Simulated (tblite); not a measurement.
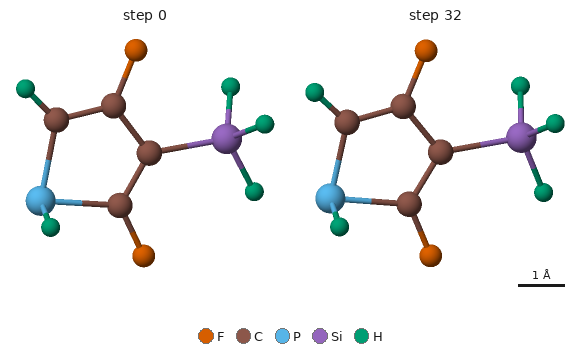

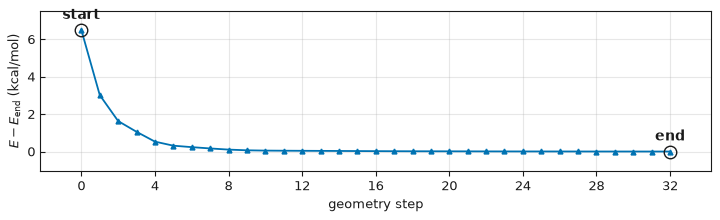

First and last geometry of a relaxation of C4H5F2PSi, with the history of the run. Style: ball-and-stick. Shown at a tilt.

These are results of GFN2-xTB geometry optimisation, gas phase (tblite), not measurements. 

> What do the curves and the structures tell?

It converged. Over 32 geometry steps the energy falls by 6.49 kcal/mol. The largest move after the best rigid fit is that of the Si atom, 0.11 Å. Largest moves by element: Si 0.11 Å, F 0.10 Å, H 0.08 Å, C 0.06 Å, P 0.06 Å. Among the contacts that change: C–Si 1.806 → 1.889 Å, C–P 1.883 → 1.803 Å, C–P 1.856 → 1.824 Å, H–P 1.426 → 1.399 Å. Bond angles that change, for instance: H–Si–H 107.1° → 112.1°, C–Si–H 112.1° → 107.4°, C–C–C 113.4° → 108.8°. The run took 0.17 s on 1 thread of Arm Neoverse V2 (shared host).
